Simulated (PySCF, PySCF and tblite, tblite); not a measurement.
# 3-methyl-2-thiophenecarboxylic acid (C6H6O2S): a path driven as rotation about a bond, and NMR exchange

Aim: the barrier and rate of rotation about a bond in 3-methyl-2-thiophenecarboxylic acid (C6H6O2S) (`Cc1ccsc1C(=O)O`), and what it does to NMR lines.

Programs: PySCF 2.14.0 with density-fitted response routines of our own, and tblite 0.8.0. All values are computed, except where a source is named. Atoms count from 0 throughout.

## 1. The molecule as given

15 atoms, charge 0, multiplicity 1; geometry from: force field or distance geometry start.

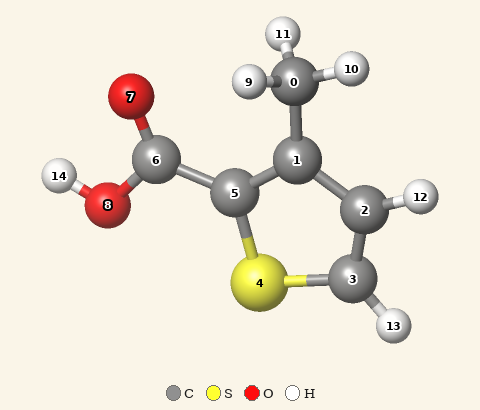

The starting geometry (carbon grey, sulfur yellow, oxygen red, hydrogen white), atoms numbered.

## 2. GFN2-xTB relaxation, start minimum

Job settings and geometry (Å):

```
{"job": {"xc": "GFN2-xTB", "basis": "xTB", "kind": "relax"}, "charge": 0, "multiplicity": 1}
C     -0.463100    -1.730700     0.567100
C     -0.584800    -0.304200     0.097500
C     -1.821800     0.360900    -0.090500
C     -1.673300     1.669400    -0.527400
S     -0.030500     2.079300    -0.672000
C      0.493600     0.524100    -0.182700
C      1.911200     0.201200    -0.098100
O      2.412300    -0.863400     0.250100
O      2.731500     1.217300    -0.438200
H      0.070400    -1.784400     1.519400
H     -1.464400    -2.170700     0.724500
H      0.046100    -2.338300    -0.177000
H     -2.808200    -0.085600     0.077500
H     -2.441000     2.383900    -0.745700
H      3.617600     0.849000    -0.326500
```

Started as:

```sh
> OMP_NUM_THREADS=1 python ens_run.py task.json out
```

One launch serves the whole session.

Log:

```text
step      E/eV     max force
  0    -742.33827    1.371
  1    -742.38727    1.232
  2    -742.40883    0.413
  3    -742.42070    0.352
  4    -742.43738    0.258
  5    -742.44494    0.186
  6    -742.44908    0.136
  7    -742.45125    0.118
  8    -742.45238    0.090
  9    -742.45312    0.073
 10    -742.45363    0.064
 11    -742.45387    0.042
 12    -742.45396    0.019
 13    -742.45401    0.017
 14    -742.45407    0.023
 15    -742.45415    0.029
 16    -742.45423    0.025
 17    -742.45428    0.015
 18    -742.45431    0.015
 19    -742.45435    0.014
 20    -742.45437    0.013
 21    -742.45439    0.013
 22    -742.45441    0.007
 23    -742.45441    0.007
 24    -742.45442    0.005
 25    -742.45442    0.003
 26    -742.35911    1.271
 27    -742.42699    0.686
 28    -742.44763    0.382
 29    -742.45213    0.284
 30    -742.45396    0.116
 31    -742.45453    0.065
 32    -742.45471    0.036
 33    -742.45478    0.032
 34    -742.45486    0.017
 35    -742.45490    0.015
 36    -742.45493    0.019
 37    -742.45496    0.020
 38    -742.45498    0.012
 39    -742.45499    0.009
 40    -742.45501    0.011
 41    -742.45502    0.015
 42    -742.45504    0.015
 43    -742.45506    0.009
 44    -742.45507    0.008
 45    -742.45508    0.009
 46    -742.45509    0.010
 47    -742.45511    0.011
 48    -742.45512    0.010
 49    -742.45513    0.008
 50    -742.45514    0.007
 51    -742.45514    0.006
 52    -742.45514    0.004
 53    -742.45515    0.003
 54    -742.45515    0.003
 55    -742.45515    0.004
 56    -742.45515    0.004
 57    -742.45515    0.004
 58    -742.45516    0.006
 59    -742.45516    0.006
 60    -742.45516    0.005
 61    -742.45516    0.004
 62    -742.45517    0.006
 63    -742.45517    0.007
 64    -742.45518    0.007
 65    -742.45518    0.006
 66    -742.45519    0.006
 67    -742.45519    0.005
 68    -742.45520    0.007
 69    -742.45520    0.007
 70    -742.45522    0.010
 71    -742.45523    0.010
 72    -742.45525    0.014
 73    -742.45527    0.020
 74    -742.45531    0.020
 75    -742.45536    0.024
 76    -742.45545    0.033
 77    -742.45559    0.039
 78    -742.45580    0.042
 79    -742.45600    0.047
 80    -742.43294    0.751
 81    -742.45616    0.022
 82    -742.45622    0.018
 83    -742.45644    0.032
 84    -742.45659    0.044
 85    -742.45664    0.093
 86    -742.45684    0.025
 87    -742.45694    0.023
 88    -742.45708    0.060
 89    -742.45720    0.033
 90    -742.45736    0.031
 91    -742.45760    0.054
 92    -742.45772    0.020
 93    -742.45785    0.026
 94    -742.45723    0.168
 95    -742.45816    0.022
 96    -742.45831    0.024
 97    -742.44186    0.662
 98    -742.45842    0.017
 99    -742.45850    0.020
100    -742.45860    0.119
101    -742.45885    0.022
102    -742.45900    0.021
103    -742.45875    0.137
104    -742.45915    0.029
105    -742.45922    0.033
106    -742.45913    0.124
107    -742.45949    0.028
108    -742.45960    0.026
109    -742.45981    0.078
110    -742.45997    0.020
111    -742.46004    0.016
112    -742.46012    0.026
113    -742.46015    0.010
114    -742.46019    0.010
115    -742.46022    0.010
116    -742.46025    0.009
117    -742.46026    0.009
118    -742.46027    0.008
119    -742.46028    0.010
120    -742.46030    0.013
121    -742.46031    0.014
122    -742.46033    0.010
123    -742.46034    0.008
124    -742.46036    0.009
125    -742.46037    0.010
126    -742.46040    0.012
127    -742.46042    0.012
128    -742.46043    0.012
129    -742.46045    0.009
130    -742.46048    0.011
131    -742.46051    0.010
132    -742.46050    0.021
133    -742.46053    0.005
134    -742.46054    0.004
135    -742.46054    0.005
136    -742.46054    0.004
137    -742.46055    0.004
138    -742.46055    0.004
139    -742.46056    0.003
140    -742.46056    0.003
141    -742.46056    0.003
```

Relaxing gained 0.122 eV and moved the atoms by 0.45 Å on average (rms).

## 3. Relaxed scan, rotation

Job settings and geometry (Å):

```
{"job": {"xc": "GFN2-xTB", "basis": "xTB", "coordinate": [["t", [5, 6, 8, 14], 0.5], ["t", [7, 6, 8, 14], 0.5]], "kind": "drive"}, "charge": 0, "multiplicity": 1}
C     -0.502138    -1.725073     0.607087
C     -0.577183    -0.314259     0.137846
C     -1.796111     0.383267    -0.019279
C     -1.630392     1.660711    -0.455494
S      0.013752     2.067476    -0.694383
C      0.501892     0.477353    -0.193497
C      1.916270     0.151612    -0.171578
O      2.400754    -0.907357     0.153269
O      2.677434     1.190357    -0.566316
H     -0.943096    -1.807996     1.599911
H     -1.067764    -2.369797    -0.064570
H      0.528752    -2.061178     0.643898
H     -2.755444    -0.056700     0.187648
H     -2.389495     2.392278    -0.651574
H      3.613522     0.940765    -0.539927
```

Log:

```text
point  coordinate     E/eV
  0    104.400     -742.43079
  1    119.000     -742.34833
  2    133.800     -742.23082
  3    148.900     -742.10439
  4    164.200     -741.99848
  5    179.700     -741.93976
  6    195.200     -741.93955
  7    210.600     -741.98901
  8    225.700     -742.06214
  9    240.500     -742.13270
 10    255.300     -742.18167
 11    269.900     -742.19760
```

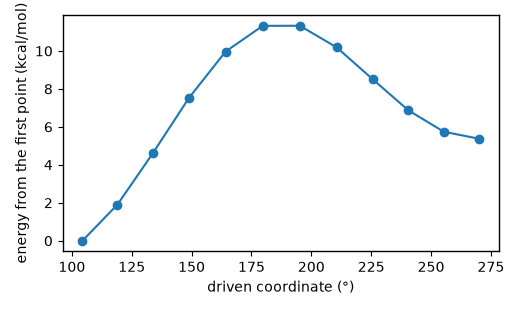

Energy along the scan.

## 4. Nudged elastic band, leg 1

The job, as its differences from that of step 3:

```diff
@@ -1,2 +1,2 @@
-{"job": {"xc": "GFN2-xTB", "basis": "xTB", "coordinate": [["t", [5, 6, 8, 14], 0.5], ["t", [7, 6, 8, 14], 0.5]], "kind": "drive"}, "charge": 0, "multiplicity": 1}
+{"job": {"xc": "GFN2-xTB", "basis": "xTB", "kind": "neb"}, "charge": 0, "multiplicity": 1}
 C     -0.502138    -1.725073     0.607087
```

Log:

```text
image   E - E0 / eV
  0       0.0000
  1       0.1073
  2       0.4240
  3       0.5278
  4       0.2990
  5       0.2591
  6       0.2582
```

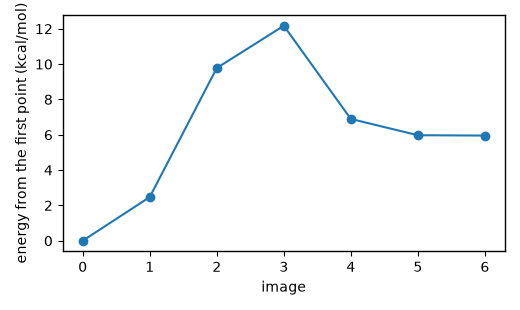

Energy along the band.

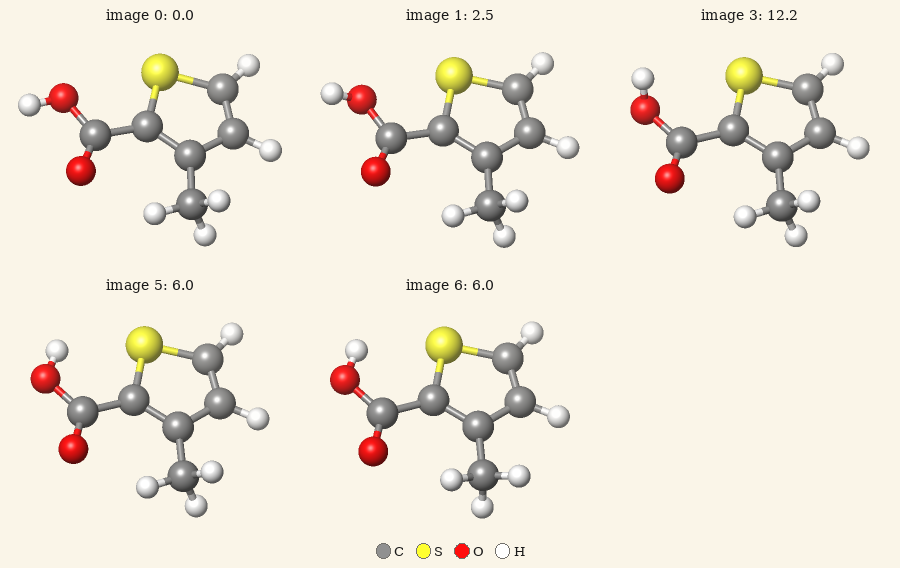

Images along the band, with energies in kcal/mol.

## 5. Saddle search, leg 1

Job settings and geometry (Å):

```
{"job": {"xc": "GFN2-xTB", "basis": "xTB", "kind": "saddle"}, "charge": 0, "multiplicity": 1}
C     -0.526016    -1.752908     0.613045
C     -0.543957    -0.339384     0.148861
C     -1.737968     0.385461    -0.064783
C     -1.524109     1.662238    -0.482171
S      0.137214     2.038059    -0.625729
C      0.571534     0.430122    -0.118247
C      1.977413     0.081346     0.004192
O      2.395907    -0.998058     0.326008
O      2.838290     1.134629    -0.218152
H     -1.002955    -1.824887     1.589985
H     -1.088157    -2.378133    -0.079585
H      0.492241    -2.119972     0.685241
H     -2.717022    -0.033199     0.089053
H     -2.255587     2.411321    -0.714520
H      2.983172     1.303365    -1.153199
```

Log:

```text
step      E/eV     max force
  0    -741.93278   0.0653
  1    -741.93314   0.1259
  2    -741.93323   0.0420
  3    -741.93340   0.0339
  4    -741.93341   0.0309
  5    -741.93344   0.0024
  6    -741.80574   1.5614
  7    -741.92747   0.3922
  8    -741.93277   0.0771
  9    -741.93297   0.0070
 10    -741.93297   0.0042
 11    -741.93296   0.0257
 12    -741.93304   0.0236
 13    -741.93301   0.0054
 14    -741.93304   0.0071
 15    -741.93307   0.0091
 16    -741.93310   0.0092
 17    -741.93314   0.0051
 18    -741.93317   0.0134
 19    -741.93320   0.0177
 20    -741.93324   0.0177
 21    -741.93327   0.0136
 22    -741.93331   0.0171
 23    -741.93333   0.0085
 24    -741.93336   0.0175
 25    -741.93338   0.0076
 26    -741.93340   0.0157
 27    -741.93342   0.0071
 28    -741.93343   0.0125
 29    -741.93345   0.0088
 30    -741.93346   0.0089
 31    -741.93347   0.0082
 32    -741.93348   0.0082
 33    -741.93349   0.0049
 34    -741.93349   0.0082
 35    -741.93350   0.0041
lowest wavenumbers (cm-1): -545.5 32.6 65.8 131.7 164.0 239.2
```

Point group C1; 1 imaginary mode, 546i cm⁻¹, carried by H14, O8. Steps downhill from it reached both ends.

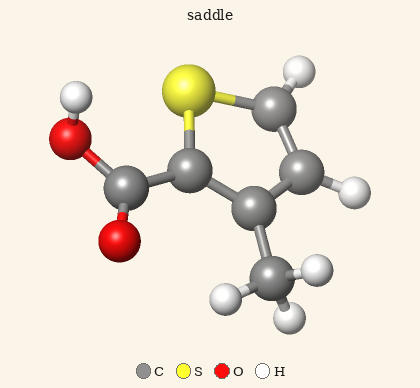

The saddle point.

## 6. Shieldings, start: PBE0/pcSseg-1

Job settings and geometry (Å):

```
{"job": {"kind": "nmr", "xc": "PBE0", "basis": "pcSseg-1", "pop": false}, "charge": 0, "multiplicity": 1}
C     -0.502138    -1.725073     0.607087
C     -0.577183    -0.314259     0.137846
C     -1.796111     0.383267    -0.019279
C     -1.630392     1.660711    -0.455494
S      0.013752     2.067476    -0.694383
C      0.501892     0.477353    -0.193497
C      1.916270     0.151612    -0.171578
O      2.400754    -0.907357     0.153269
O      2.677434     1.190357    -0.566316
H     -0.943096    -1.807996     1.599911
H     -1.067764    -2.369797    -0.064570
H      0.528752    -2.061178     0.643898
H     -2.755444    -0.056700     0.187648
H     -2.389495     2.392278    -0.651574
H      3.613522     0.940765    -0.539927
```

Log:

```text
coarse grid: 14032 points
cycle   1  E = -780.0363447990  dE =  1.836e+00  |g| = 9.326e-01  |ddm| = 4.049e+00
cycle   2  E = -779.6703520762  dE =  3.660e-01  |g| = 1.669e+00  |ddm| = 2.615e+00
cycle   3  E = -780.1828483168  dE = -5.125e-01  |g| = 3.181e-01  |ddm| = 2.043e+00
cycle   4  E = -780.2013832050  dE = -1.853e-02  |g| = 7.839e-02  |ddm| = 3.041e-01
cycle   5  E = -780.2023361847  dE = -9.530e-04  |g| = 2.162e-02  |ddm| = 6.156e-02
cycle   6  E = -780.2024372163  dE = -1.010e-04  |g| = 6.101e-03  |ddm| = 2.433e-02
cycle   7  E = -780.2024453399  dE = -8.124e-06  |g| = 1.977e-03  |ddm| = 7.962e-03
final grid: 133648 points
cycle   8  E = -780.2783506924  dE = -1.296e-05  |g| = 1.429e-02  |ddm| = 4.114e-02
cycle   9  E = -780.2782661327  dE =  8.456e-05  |g| = 2.417e-02  |ddm| = 3.646e-02
cycle  10  E = -780.2783935493  dE = -1.274e-04  |g| = 2.393e-03  |ddm| = 2.566e-02
cycle  11  E = -780.2783946514  dE = -1.102e-06  |g| = 4.304e-04  |ddm| = 2.153e-03
cycle  12  E = -780.2783946848  dE = -3.342e-08  |g| = 1.744e-04  |ddm| = 5.847e-04
cycle  13  E = -780.2783946904  dE = -5.598e-09  |g| = 6.177e-05  |ddm| = 1.883e-04
cycle  14  E = -780.2783946912  dE = -7.897e-10  |g| = 2.214e-05  |ddm| = 7.508e-05
converged SCF energy = -780.2783946912

GIAO shielding tensors (ppm)
atom      isotropic    diamagn.    paramagn.     s11        s22        s33       span
  0 C      171.415     245.824     -74.409    152.784    173.616    187.845     35.061
  1 C       30.555     256.801    -226.246    -44.095    -11.300    147.060    191.156
  2 C       51.198     251.391    -200.192    -25.125     40.999    137.722    162.847
  3 C       45.450     262.429    -216.979    -50.357     37.563    149.143    199.500
  4 S      260.050    1056.554    -796.504    135.288    260.390    384.472    249.184
  5 C       56.143     264.161    -208.019     -8.176     54.319    122.285    130.462
  6 C       19.621     244.667    -225.047    -78.365     62.303     74.924    153.289
  7 O      -61.913     404.516    -466.429   -261.807   -207.863    283.931    545.738
  8 O      128.495     390.263    -261.768      3.131    125.381    256.973    253.842
  9 H       29.401      28.365       1.036     24.841     27.377     35.984     11.143
 10 H       29.402      28.369       1.033     24.789     27.445     35.972     11.183
 11 H       27.157      29.811      -2.654     19.557     28.633     33.281     13.724
 12 H       24.606      31.921      -7.314     21.304     25.231     27.284      5.980
 13 H       24.366      30.663      -6.297     21.718     24.293     27.087      5.369
 14 H       25.774      28.810      -3.036     20.691     22.064     34.567     13.876
```

It took 41 s on 1 thread of Arm Neoverse N1, shared host; peak memory 0.91 GiB.

Key values: HOMO -7.21 eV, LUMO -1.53 eV; dipole 1.76 D.

[end of part 1 of 2]
